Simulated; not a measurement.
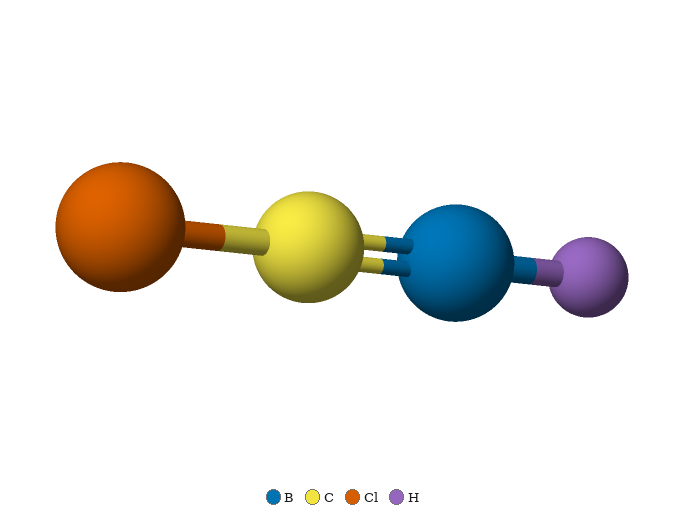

A ball-and-stick model of a molecule. Double and triple bonds are drawn as two and three sticks.

State: charge −1, singlet. The computed structure is the end point of a PBE0-D4/def2-TZVPD optimisation. No frequency run is at hand to confirm it as a minimum.

Q: Count the atoms of each element.

A: CHBCl(-), 4 atoms: 1 carbon, 1 hydrogen, 1 boron and 1 chlorine.

Q: What is the point group of this geometry?

A: C∞v.

Q: How many sets of symmetry-equivalent atoms are there?

A: 4: 1 B, 1 C, 1 Cl, 1 H.

Q: Count the bonded pairs by element.

A: 1 C–B, 1 C–Cl, 1 B–H.

Q: Give a SMILES string for it.

A: B=[C-]Cl

Run time: the PBE0-D4/def2-TZVPD relaxation behind this (4 atoms in its input) took 11 s of wall time on 2 threads of Arm Neoverse V2. The host was shared, and the program was a development build.
